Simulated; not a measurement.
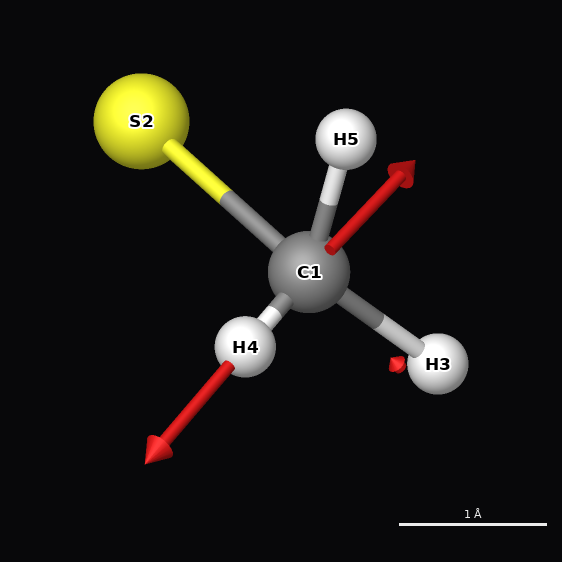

Arrows show the forces on the atoms, 0.03 Å of arrow for 1 eV/Å; forces under a tenth of the largest aren't drawn. Charge 0, doublet. Level of theory: ωB97M-V/def2-TZVPP.

Along which bond is the force strongest?

Answer. C1–H4, now 0.750 Å: the forces push its atoms apart, so a first step downhill lengthens it.

List the force components in the frame of the picture (x right, y up, z towards the viewer), in eV/Å.

```json
{"atom": "C1", "Fx": "19.52", "Fy": "20.55", "Fz": "−20.08"}
{"atom": "S2", "Fx": "0.59", "Fy": "−1.07", "Fz": "0.26"}
{"atom": "H3", "Fx": "−2.35", "Fy": "2.39", "Fz": "2.26"}
{"atom": "H4", "Fx": "−19.32", "Fy": "−22.61", "Fz": "15.84"}
{"atom": "H5", "Fx": "1.55", "Fy": "0.74", "Fz": "1.73"}
```

Cost: the wB97M-V/def2-TZVPP run behind this (5 atoms in its input) took 12 s of wall time on 4 threads (processor not recorded). The program was a development build.
